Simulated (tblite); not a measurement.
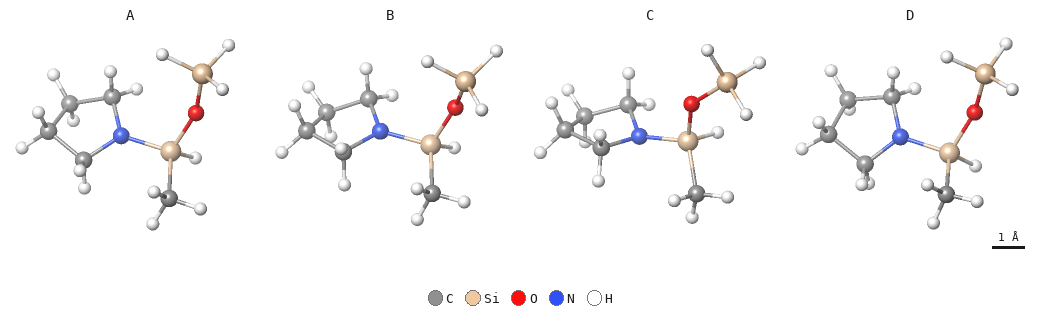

4 geometries from one relaxation of C₅H₁₅NOSi₂, in shuffled order. A ball-and-stick model, seen at a tilt.

All numbers below come from tblite 0.8.0, GFN2-xTB geometry optimisation, gas phase. 

Order the frames from highest to lowest energy.

Answer. C, B, A, D. They are steps 0, 115, 151, 231, at +29.5 kJ/mol, +5.84 kJ/mol, +2.41 kJ/mol relative to the last. Over 231 geometry steps the energy falls by 29.5 kJ/mol. The largest move after the best rigid fit is that of an H atom, 1.80 Å. Largest moves by element: H 1.80 Å, O 1.05 Å, C 0.87 Å, Si 0.70 Å, N 0.21 Å. Among the contacts that change: C–Si 1.851 → 1.893 Å, O–Si 1.668 → 1.627 Å, H–Si 1.494 → 1.464 Å, O–Si 1.640 → 1.613 Å. Among the angles between lasting bonds that change: Si–O–Si 138.7° → 156.5°, N–Si–H 107.5° → 115.5°, O–Si–H 108.7° → 101.2°. Groups turn about O–Si by about 145°, O–Si by about 125°, C–C by about 25°.
